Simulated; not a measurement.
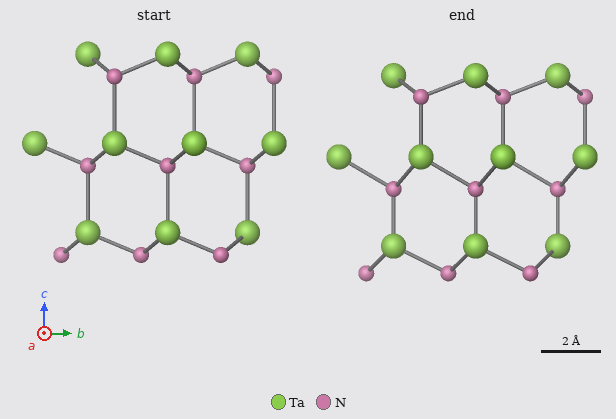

The structure of crystalline TaN (a generated structure, set up in P6_3mc) before (left) and after (right) a relaxation, at one scale.

The picture is a ball-and-stick view of the atoms within 5.0 Å of the atom that moves most (axes of the cell of the calculation), seen along the a axis.

Case: stacking ABCBAC.

Theory: DFT PBE, scalar-relativistic, plane waves, PAW. Settings: plane-wave cutoff 420 eV; k-point mesh 18 × 18 × 3; occupations gaussian; smearing width 0.1 eV; no spin polarisation; cell and atoms relaxed; force threshold 0.01 eV/Å; at most 45 steps.

What changed between the two?

The run was cut off at its time limit before the relaxation converged, so the last structure is only a point on the way. The largest moves relative to the cell, 0.19 Å, are those of N and Ta atoms. By element the largest moves are N 0.19 Å, Ta 0.18 Å. Cell: a = b 3.152 → 3.241 Å (+2.8 %), c 18.313 → 17.537 Å (−4.2 %). Volume +1.2 %. Among the contacts that change: N–Ta 2.289 → 1.949 Å, N–Ta 2.289 → 2.055 Å, Ta–Ta 3.554 → 3.351 Å, N–Ta 1.973 → 2.171 Å. Bond angles that change, for instance: N–Ta–N 106.0° → 96.6°, Ta–N–Ta 106.0° → 96.6°, Ta–N–Ta 112.7° → 120.5°. The space group stays P6_3mc (No. 186). Over 3 geometry steps the energy falls by 2.671 eV per cell of the calculation. Largest force component: 3.4 eV/Å at the start, 0.36 eV/Å at the end. Pressure: 13.91 GPa at the start and 1.34 GPa at the end. Cost: 4.1 min on 1 thread of Intel(R) Xeon(R) Platinum 8488C (Sapphire Rapids), with other jobs on the host, peak memory 0.84 GiB.
